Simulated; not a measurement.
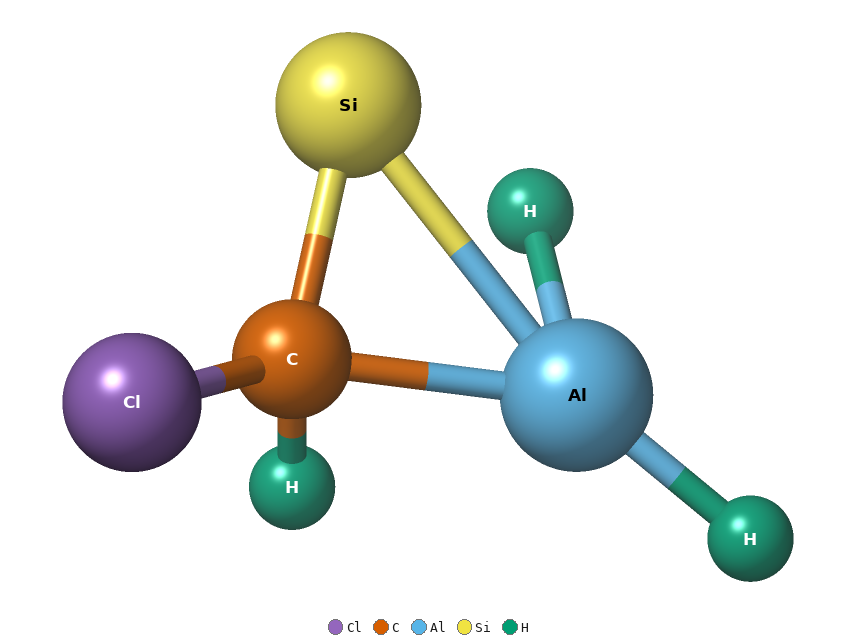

State: charge +1, singlet. The computed structure is the end point of a PBE-D4/def2-SVP optimisation. No frequency run is at hand to confirm it as a minimum. Method: RKS PBE-D4/def2-SVP.

Computed properties:

The species is CH₃AlClSi⁺.
- dispersion correction: −17.4 kJ/mol

The run behind this (7 atoms in its input) took 13 s (wall time) on 2 threads of Arm Neoverse V2. The host was shared, so the time is rough. The program was a development build.
